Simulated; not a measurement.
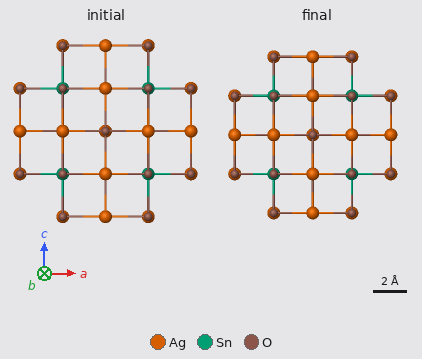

The structure of solid Ag3SnO4 (a generated structure, set up in Pm-3m) (coarse preliminary run) before (left) and after (right) a relaxation, at one scale.

A ball-and-stick model of the cell of the calculation, seen along the b axis.

These are results of DFT PBE, scalar-relativistic, plane waves, PAW, not measurements.

Input
```yaml
crystal:
  lattice:
    - [5.19281193, 0.0, 0.0]
    - [0.0, 5.19281193, 0.0]
    - [0.0, 0.0, 5.19281193]
  atoms:
    - { symbol: Ag, position: [0.0, 0.5, 0.5], spin: 1.0 }
    - { symbol: Ag, position: [0.5, 0.0, 0.5], spin: 1.0 }
    - { symbol: Ag, position: [0.5, 0.5, 0.0], spin: 1.0 }
    - { symbol: Sn, position: [0.0, 0.0, 0.0] }
    - { symbol: O, position: [0.5, 0.0, 0.0] }
    - { symbol: O, position: [0.0, 0.5, 0.0] }
    - { symbol: O, position: [0.0, 0.0, 0.5] }
    - { symbol: O, position: [0.5, 0.5, 0.5] }
basis:
  ecutwfc: 420
kpoints:
  mp_grid: { grid: [4, 4, 4] }
hamiltonian:
  xc: pbe
scf:
  occupations: { method: gaussian, width: 0.1 }
  lower_state_search: "off"
output:
  forces: true
  stress: true
  eigenvalues: true
  populations: true
magnetization:
  spin_polarized: true
relax:
  adjacent_minimum: "off"
  f_tol: 0.04
  max_steps: 70
  cell: { stress_tol: 0.4 }
```

Command:
```bash
dft run input.yaml --threads 1 --pin off --max-ram 2560MiB --backend cpu --events-out ev --progress --plain --runs-dir out
```

Describe what moved and what it gained.

After 4 accepted moves (6 points after the start) the energy has fallen by 2.310 eV per cell of the calculation. All forces vanish by symmetry, so only the cell relaxes. The pressure goes from −16.49 to −0.01 GPa. The SCF was repeated twice at an unchanged geometry on a basis and grid sized afresh for the cell, which shifted the energy by 30.0 meV per cell of the calculation at most. No atom moves by more than 0.005 Å relative to the cell. The volume changes by −23.8 %, with a = b = c 5.193 → 4.742 Å (−8.7 %). Near-neighbour distances that change, for instance: Ag1–O6 2.596 → 2.371 Å, Sn4–O5 2.596 → 2.371 Å. The space group stays Pm-3m (No. 221). The program noted that the starting moments weren't kept.

Time and hardware: the PBE cell relaxation behind this (8 atoms in its input) took 1.8 min of wall time on one thread of Intel Xeon at 2.7 GHz, with a peak memory of 0.53 GiB. The host was shared with other jobs. The program was a development build.
